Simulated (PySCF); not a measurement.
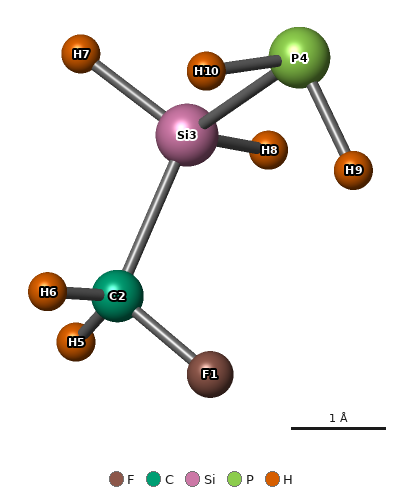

The structure (ball-and-stick view, seen at a tilt; atoms are numbered from 1 in the order of the input).

# CH6FPSi: excited-state calculation

The run: excited-state calculation of CH6FPSi, SMILES FC[SiH2]P. Method and program: TDA (CAM-B3LYP)/6-31G**, RKS (PySCF 2.14.0).

The geometry comes from this level: GFN2-xTB.

**The input (run.py)**
```python
# FC[SiH2]P
from pyscf import gto, dft, tdscf

mol = gto.Mole()
mol.atom = 'start.xyz'
mol.charge = 0
mol.max_memory = 1860
mol.verbose = 3
mol.basis = '6-31g**'
mol.build()

ks = dft.RKS(mol, xc='cam-b3lyp')
ks.conv_tol = 1e-10
ks.grids.level = 4
ks.kernel()
if not ks.converged:
    ks = ks.newton().run(ks.mo_coeff, ks.mo_occ)

etot = ks.e_tot
print('E(%s) = %.9f' % ('CAM-B3LYP', etot))

td = ks.TDA()
td.nstates = 3
td.kernel()
td.analyze()
roots = td.e * 27.211386
osc = td.oscillator_strength()
print('state   eV      nm      f')
for i, (w, f) in enumerate(zip(roots, osc), 1):
    print('%3d %9.4f %8.1f %9.5f' % (i, w, 1239.842 / w, f))
```

**File start.xyz**
```
10

F     -1.901770     0.324470    -0.356060
C     -0.720590     1.033370    -0.449960
Si     0.772950    -0.186460    -0.511090
P      0.715930    -1.666540     1.168300
H     -0.802050     1.648310    -1.349080
H     -0.690930     1.695070     0.420900
H      1.976820     0.643610    -0.423330
H      0.707180    -0.914910    -1.778690
H     -0.653270    -1.861240     1.107410
H      0.595720    -0.715670     2.171610
```

Hardware: 1 thread of Arm Neoverse V2, 24 GiB of memory available, shared host.

Launched with:
```bash
OMP_NUM_THREADS=1 python run.py
```

**The program's output**
```
converged SCF energy = -772.302555767117
E(CAM-B3LYP) = -772.302555767
Excitation energies (eV)
[6.97099316 7.21689259 7.69213245]

** Singlet excitation energies and oscillator strengths **
state   eV      nm      f
  1    6.9710    177.9   0.03114
  2    7.2169    171.8   0.17916
  3    7.6921    161.2   0.10956
```

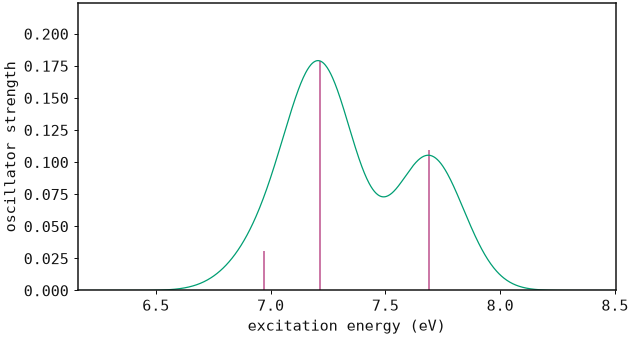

Computed excitations as sticks (degenerate states added up, dark ones marked on the axis), with a Gaussian envelope of 0.35 eV full width at half maximum, scaled to the tallest. Of the 3 states the lowest lies at 6.97 eV (f = 0.031); the strongest line is at 7.22 eV, or 172 nm (f = 0.179).

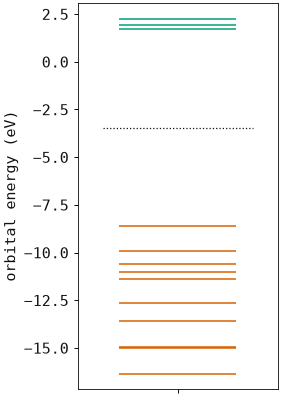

Orbital energies near the frontier; the dotted line parts filled from empty levels, and levels within 0.02 eV of each other stand side by side. Highest filled −8.60 eV, lowest empty 1.70 eV, 10.30 eV apart.

**Key numbers**

```tsv
quantity	value
outcome	converged
total energy	−772.302556 hartree
basis functions	94
HOMO	−8.60 eV
LUMO	1.70 eV
dipole moment	1.71 D
lowest excitation	6.97 eV
wall time	2.9 min
peak memory	0.66 GiB
```
